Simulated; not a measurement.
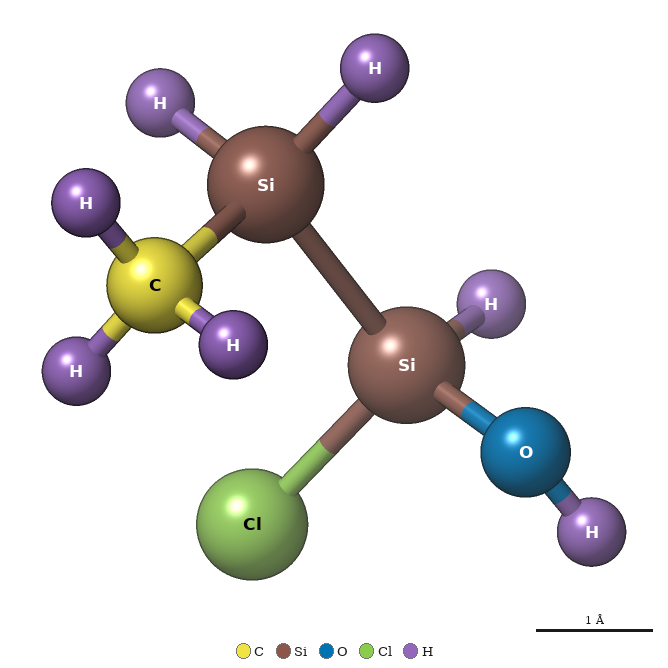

The picture shows a molecular structure as a ball-and-stick model.

**Give the formula.**

CH7ClOSi2, 12 atoms: 1 carbon, 7 hydrogen, 1 chlorine, 1 oxygen and 2 silicon.

**Does it have rings?**

It has no ring.

The parts below concern this one geometry. Atoms keep their numbers from picture to picture. The geometry was computed by an optimisation with PBE0-D4/def2-TZVP.

**Geometry**

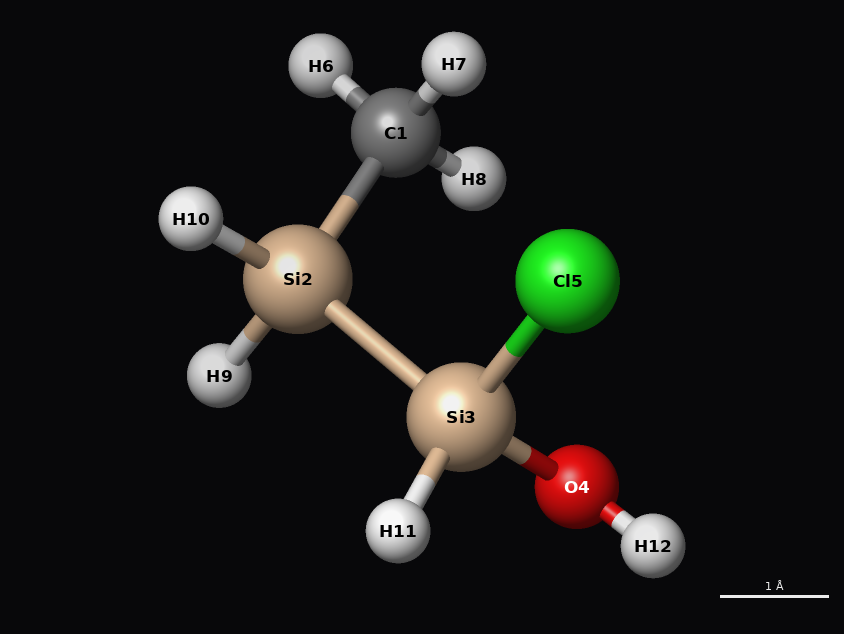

The atoms are numbered.

**What is the geometry at Si3?**

Si3 has 4 neighbours (Si2 at 2.34, O4 at 1.64, Cl5 at 2.07, H11 at 1.49 Å); the arrangement is tetrahedral.

**How are the neighbours of atom 2 arranged?**

Si2 has 4 neighbours (C1 at 1.87, Si3 at 2.34, H9 at 1.49, H10 at 1.49 Å); the arrangement is tetrahedral.

**How are the neighbours of atom 4 arranged?**

O4 has 2 neighbours (Si3 at 1.64, H12 at 0.96 Å); the arrangement is bent.

**What is the geometry at C1?**

C1 has 4 neighbours (Si2 at 1.87, H6 at 1.09, H7 at 1.09, H8 at 1.09 Å); the arrangement is tetrahedral.

**What is the dihedral angle C1–Si2–Si3–O4?**

60° in size, that is gauche.

**Levels of theory compared**

Program: an electronic-structure code.

Tabulate dipole (D), HOMO energy (eV) at these levels: B3LYP-D4/def2-TZVPP; PBE-D4/def2-TZVPP; r2SCAN-D4/def2-TZVPP; ωB97M-V/def2-TZVPP.

| level | dipole (D) | HOMO energy (eV) |
| --- | --- | --- |
| B3LYP-D4/def2-TZVPP | 0.97 | −7.69 |
| PBE-D4/def2-TZVPP | 0.98 | −6.68 |
| r2SCAN-D4/def2-TZVPP | 1.01 | −6.96 |
| ωB97M-V/def2-TZVPP | 0.98 | −9.93 |

**Charges**

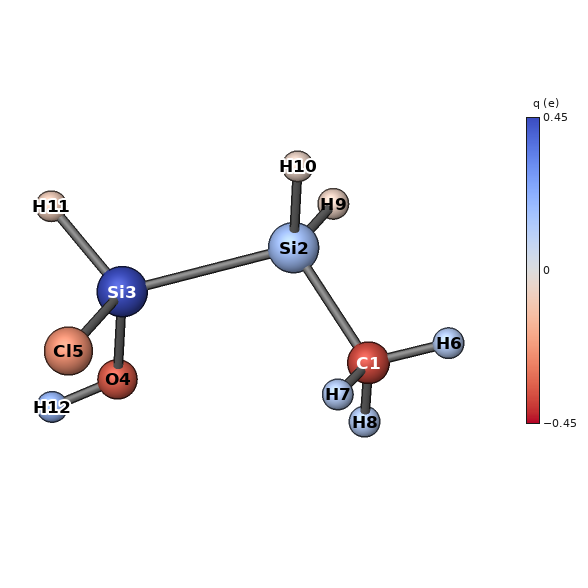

Atoms are coloured by their Mulliken charges. Method: RKS PBE-D4/def2-TZVPP.

List the Mulliken charges.

| atom | value (e) |
| --- | --- |
| C1 | −0.37 |
| Si2 | 0.17 |
| Si3 | 0.45 |
| O4 | −0.34 |
| Cl5 | −0.24 |
| H6 | 0.11 |
| H7 | 0.12 |
| H8 | 0.12 |
| H9 | −0.06 |
| H10 | −0.05 |
| H11 | −0.08 |
| H12 | 0.19 |

**Vibrations**

Harmonic vibrations computed with RKS PBE0-D4/def2-TZVP at a stationary point of the same level.

**How many vibrational modes are there, and where do they lie?**

30 modes: 38, 90, 115, 169, 205, 259, 308, 407, 442, 532, 609, 670, 717, 749, 814, 848, 876, 888, 933, 943, 1276, 1450, 1452, 2197, 2208, 2211, 3056, 3143, 3146, 3903 cm⁻¹.

Mulliken values depend strongly on the basis set and can even reverse the polarity of a bond.

Wall times with 12 atoms in the input: PBE-D4/def2-TZVPP single point, 3.1 s; r2SCAN-D4/def2-TZVPP single point, 6.5 s; B3LYP-D4/def2-TZVPP single point, 7 s; wB97M-V/def2-TZVPP single point, 16 s; PBE0-D4/def2-TZVP relaxation, 44 s; PBE0-D4/def2-TZVP vibrational analysis, 3.2 min. They ran on 4 threads of Arm Neoverse V2. Launch command: `dft run in.yaml --threads 4 --pin off --events-out ev --progress --plain --max-ram 10444MiB`. This isn't a like-for-like benchmark. The hosts were shared, so the times are rough. The program was a development build.
